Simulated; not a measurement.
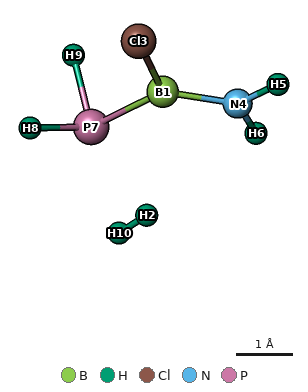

BPNH₆Cl, before the relaxation. The picture is a ball-and-stick view, seen at a tilt.

The run was meant to prepare an end point of a later path (reaction) calculation, from a guessed geometry; whether the relaxed structure still is that end point isn't judged here.

Method: RKS r2SCANh-D4/6-31G*.

Input file:
```yaml
crystal:
  periodic: [false, false, false]
  atoms:
    - { symbol: B, position_ang: [0.044253, 0.624557, -0.322391] }
    - { symbol: H, position_ang: [-0.418452, -0.152491, 1.89896] }
    - { symbol: Cl, position_ang: [1.50487, -0.340475, -0.66467] }
    - { symbol: "N", position_ang: [-1.16636, 0.132528, -0.79611] }
    - { symbol: H, position_ang: [-1.244075, -0.723722, -1.325694] }
    - { symbol: H, position_ang: [-2.044558, 0.596316, -0.616004] }
    - { symbol: P, position_ang: [0.080687, 2.309024, 0.604532] }
    - { symbol: H, position_ang: [1.309068, 2.089108, 1.278731] }
    - { symbol: H, position_ang: [0.696198, 3.023718, -0.466316] }
    - { symbol: H, position_ang: [-0.385431, 0.395537, 2.343563] }
basis:
  gaussian: { orbitals: "6-31G*" }
hamiltonian:
  xc: r2scanh
  dispersion: d4
relax:
  f_tol: 0.03
  max_steps: 50
output:
  orbitals: {}
```

Launched with:
```bash
dft run input.yaml --threads 2 --pin off --max-ram 3072MiB --backend cpu --events-out ev --progress --plain --runs-dir out
```

Q: Predict the outcome.

A: After 37 accepted moves (41 points after the start) the energy has fallen by 0.245 eV. Largest force component: 1.2 eV/Å at the start, 0.019 eV/Å at the end. The line search rejected the trial steps at points 4, 17, 27, 37 of the run, counted from 0. The forces were under the threshold at step 18 (counted from 0), but the run went on from there. The atom that moves furthest after the best rigid fit is H8 (1.84 Å). By element the largest moves are H 1.84 Å, P 0.72 Å, N 0.35 Å, B 0.34 Å, Cl 0.34 Å. Some distances before and after: H2–H10 0.706 → 0.741 Å, B1–P7 1.923 → 1.930 Å, P7–H9 1.427 → 1.422 Å. Bond angles that change, for instance: Cl3–B1–P7 123.4° → 118.5°, N4–B1–P7 119.4° → 123.3°, B1–P7–H9 94.9° → 97.5°. Among other motions, groups turn about B1–P7 by about 75°. Cost: 2.5 min on 2 threads of Arm Neoverse V1, with other jobs on the host, peak memory 0.18 GiB.

The structure at the end:

```xyz
10

B     0.3657    0.7229   -0.2872
H    -1.1599   -0.5649    2.1363
Cl    1.6707   -0.4861   -0.4101
N    -0.9223    0.3326   -0.6450
H    -1.1411   -0.6026   -0.9576
H    -1.7158    0.9541   -0.6101
P     0.7741    2.4442    0.4846
H     1.8818    2.7383   -0.3490
H    -0.1601    3.2093   -0.2662
H    -1.2169   -0.7937    2.8389
```

The end point in the same view:

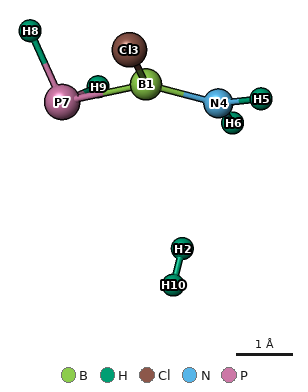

Limits of the set-up: the start holds two separate molecules, 2.4 Å apart at their closest, whose relative position is a soft coordinate.
